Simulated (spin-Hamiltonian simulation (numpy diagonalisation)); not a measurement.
# Angular dependence of the EPR lines of a silicon-centred radical

Each point is a computed resonance of a silicon-centred radical at 34 GHz for one direction of the field in the zx plane. Spin S = 1/2; g⊥ = 2.0011 and g∥ = 2.0020. Nuclei are left out.

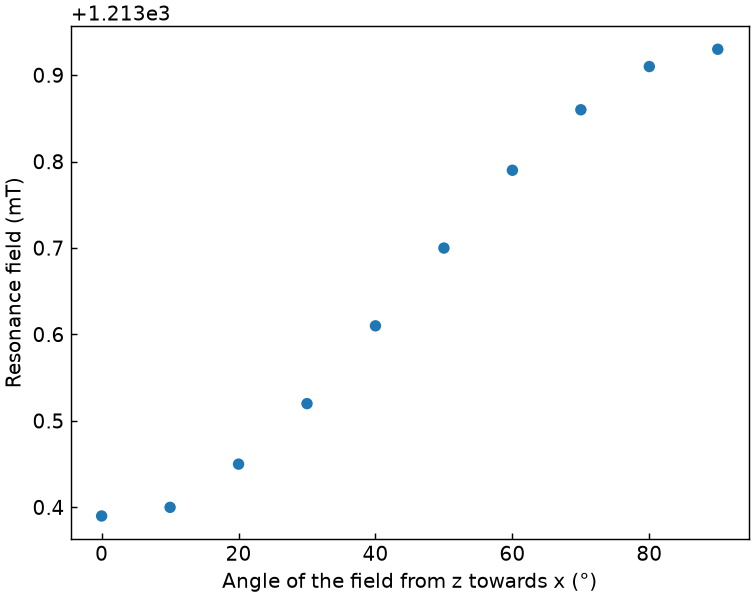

A spin 1/2 has one line at each angle. It sits at 1213.4 mT with the field along z and at 1213.9 mT along x, which gives g = 2.002 and 2.001 by hν = g μ_B B. In between g follows g² = gz² cos²θ + gx² sin²θ.
